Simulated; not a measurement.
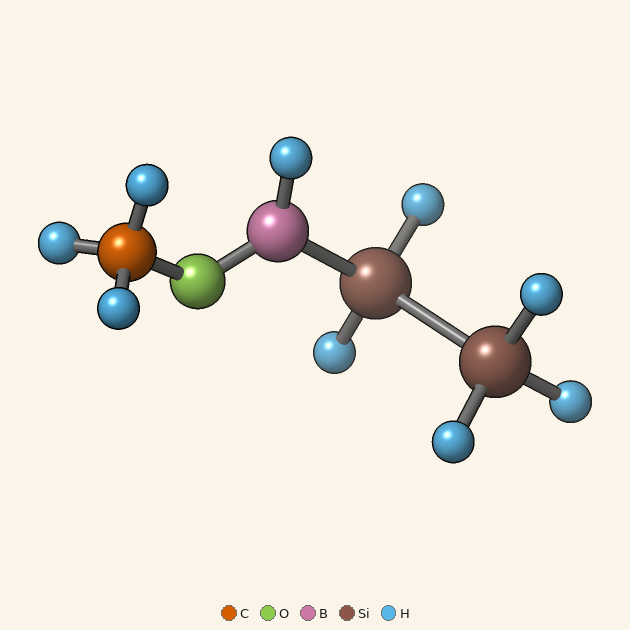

The geometry was computed by an optimisation with PBE0-D4/def2-TZVP. No frequency run is at hand to confirm it as a minimum. Program: an electronic-structure code.

At this fixed geometry, give HOMO–LUMO gap (eV), dipole (D) at these levels: B3LYP-D4/def2-TZVPP; PBE-D4/def2-TZVPP; r2SCAN-D4/def2-TZVPP; ωB97M-V/def2-TZVPP.

```
               level  HOMO–LUMO gap (eV)  dipole (D)
 B3LYP-D4/def2-TZVPP                6.01        2.38
   PBE-D4/def2-TZVPP                4.32        2.38
r2SCAN-D4/def2-TZVPP                4.81        2.36
  ωB97M-V/def2-TZVPP               10.30        2.42
```

Run times: 4 timed runs behind this (inputs of 14 atoms) took 3 to 16 s of wall time each, on 4 threads of Arm Neoverse V2. The hosts were shared, so the times are rough. The program was a development build.
